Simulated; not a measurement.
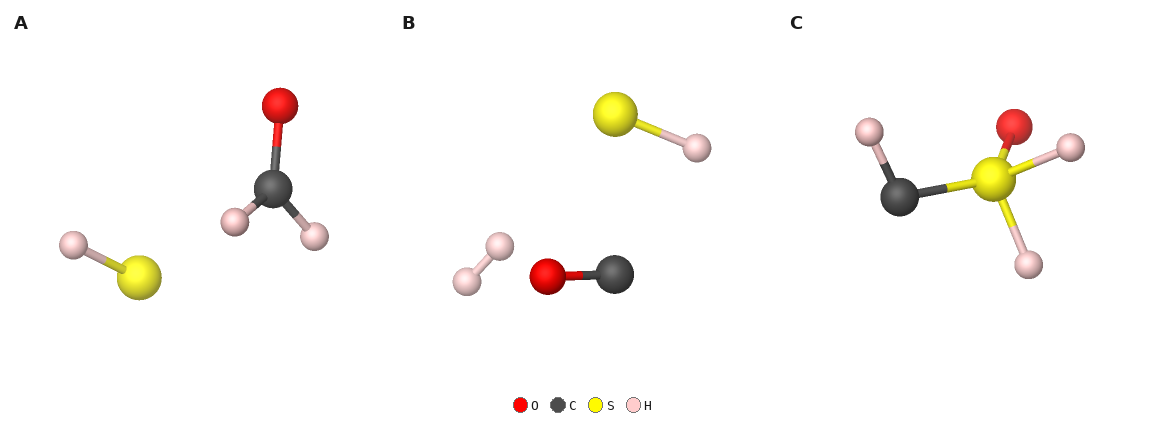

3 stationary structures of one formula. Charge −1, singlet. Geometries: PBE0-D4/def2-TZVPD. Electronic energies: RHF-CCSD(T) (frozen core)/def2-TZVPPD, without zero-point energy. No frequency run is at hand to confirm each as a minimum.

### Which is lowest in energy, and by how much?

A is lowest (C1); B lies 0.471 eV above it (C1), C lies 4.318 eV above it (C1).

Cost: 3 timed runs behind this (CCSD(T)/def2-TZVPPD; inputs of 6 atoms) took 28 to 29 s of wall time each, on 2 threads of Arm Neoverse V2. The hosts were shared, so the times are rough. The program was a development build.
